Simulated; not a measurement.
# Infrared and Raman lines of YP

YP (space group F4̄3m, No. 216); a = 6.223 Å. The modes were computed with PBEsol by linear response (a plane-wave cutoff of 980 eV and 8 × 8 × 8 k-points), at the computed lattice constants. Each line is drawn with a width of 12 cm⁻¹, chosen for the plot; the lines are those of transverse modes, and the longitudinal ones of polar modes lie higher.

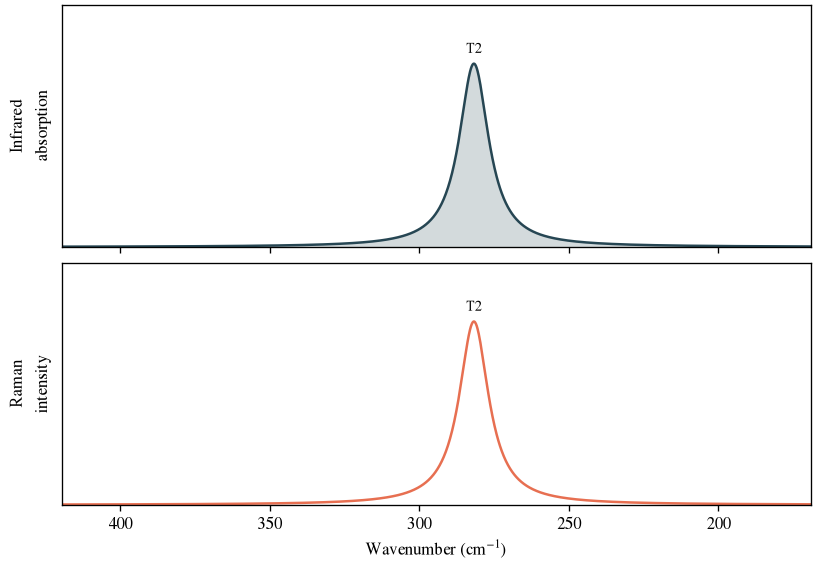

With two atoms in the primitive cell there are 3 optical modes. The two transverse ones lie at 281.7 cm⁻¹; the longitudinal one is lifted by its electric field. The crystal lacks a centre of inversion, which lets a mode appear in both spectra: 282 cm⁻¹. The vibrations raise the dielectric constant from 7.33 (electrons alone) to 11.04. By the Lyddane–Sachs–Teller relation the longitudinal partner of the single infrared mode then lies at 346 cm⁻¹.

The structure was drawn up for calculations; no measured crystal of this kind stands behind it.

The run (DFPT phonons and Raman tensors, PBEsol, YP, 2 atoms, k-mesh 8×8×8, cutoff 979.6 eV) took 2.3 min on 4 threads of Arm Neoverse V1, shared host.
